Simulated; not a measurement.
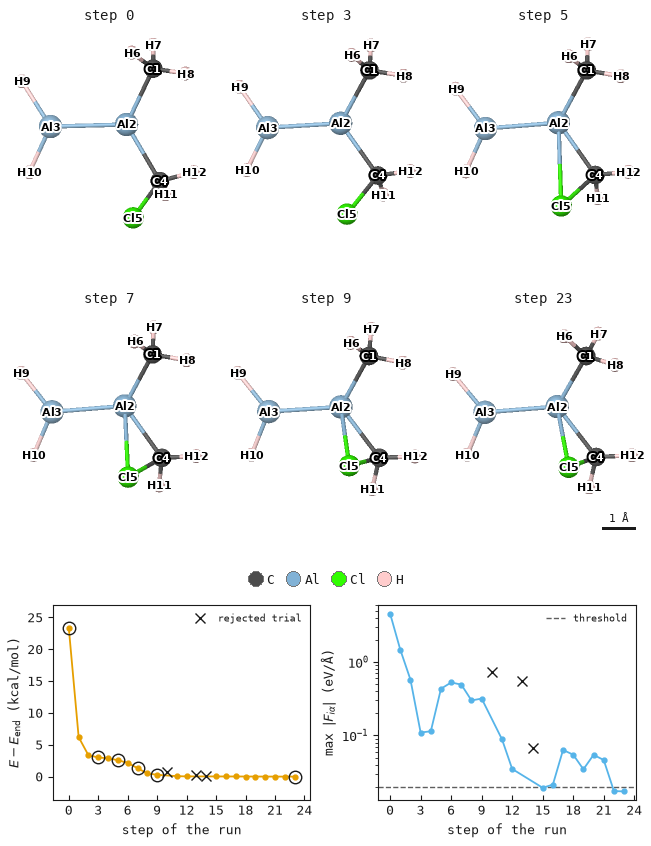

Frames of a relaxation of C2H7Al2Cl, marked on the history of the run. A ball-and-stick model, seen at a tilt.

The run prepares the start of a later molecular dynamics calculation, from a guessed geometry.

Computed with UKS B3LYP-D4/STO-3G.

Input
```yaml
crystal:
  periodic: [false, false, false]
  atoms:
    - { symbol: C, position_ang: [-1.6541, 0.2327, 1.074] }
    - { symbol: Al, position_ang: [-0.0162, -0.0212, 0.0539] }
    - { symbol: Al, position_ang: [1.7143, 1.7361, 0.0235] }
    - { symbol: C, position_ang: [0.3387, -1.7034, -0.9521] }
    - { symbol: Cl, position_ang: [0.5024, -1.3546, -2.6896] }
    - { symbol: H, position_ang: [-2.2169, 1.1916, 0.6617] }
    - { symbol: H, position_ang: [-1.4427, 0.4327, 2.1399] }
    - { symbol: H, position_ang: [-2.3218, -0.5912, 0.941] }
    - { symbol: H, position_ang: [1.5268, 3.1148, 0.8805] }
    - { symbol: H, position_ang: [3.1004, 1.4978, -0.7564] }
    - { symbol: H, position_ang: [1.1519, -2.233, -0.533] }
    - { symbol: H, position_ang: [-0.6058, -2.3574, -0.8093] }
magnetization:
  spin_polarized: true
basis:
  gaussian: { orbitals: STO-3G }
hamiltonian:
  xc: b3lyp
  dispersion: d4
relax:
  f_tol: 0.02
  max_steps: 40
output:
  orbitals: {}
```

Command:
```bash
dft run input.yaml --threads 1 --pin off --max-ram 2048MiB --backend cpu --events-out ev --progress --plain --runs-dir out
```

> What happens along the run?

Over 20 accepted moves (23 points after the start) the energy falls by 23.3 kcal/mol. Largest force component: 4.6 eV/Å at the start, 0.017 eV/Å at the end. The line search rejected the trial steps at points 10, 13, 14 of the run, counted from 0. The forces were under the threshold at step 15 (counted from 0), but the run went on from there. The largest move after the best rigid fit is that of Cl5, 1.06 Å. By element the largest moves are Cl 1.06 Å, H 0.53 Å, C 0.37 Å, Al 0.14 Å. Among the contacts that change: Al2–Cl5 3.094 → 2.488 Å, C4–Cl5 1.780 → 1.936 Å, Al3–H9 1.634 → 1.508 Å, Al2–Al3 2.467 → 2.355 Å. Bond angles that change, for instance: Al2–C4–Cl5 110.1° → 80.0°, Al2–C4–H12 105.6° → 123.5°, Al2–C4–H11 111.1° → 124.2°. Among other motions, torsion angles change about C1–Al2 by about 20°. From step 0 to 3: C and H atoms move most (0.17 Å), energy −20.3 kcal/mol. From step 3 to 5: Cl5 moves most (0.28 Å), energy −0.43 kcal/mol. From step 5 to 7: Cl5 moves most (0.38 Å), energy −1.26 kcal/mol. From step 7 to 9: Cl5 moves most (0.38 Å), energy −1.04 kcal/mol. From step 9 to 23: H7 moves most (0.34 Å), energy −0.29 kcal/mol.

Limits of the set-up: STO-3G is a minimal basis, so the numbers are rough.

The B3LYP-D4/STO-3G relaxation behind this (12 atoms in its input) took 1.7 min on one thread of Arm Neoverse V2, with a peak memory of 0.17 GiB. The host was shared, and the program was a development build.
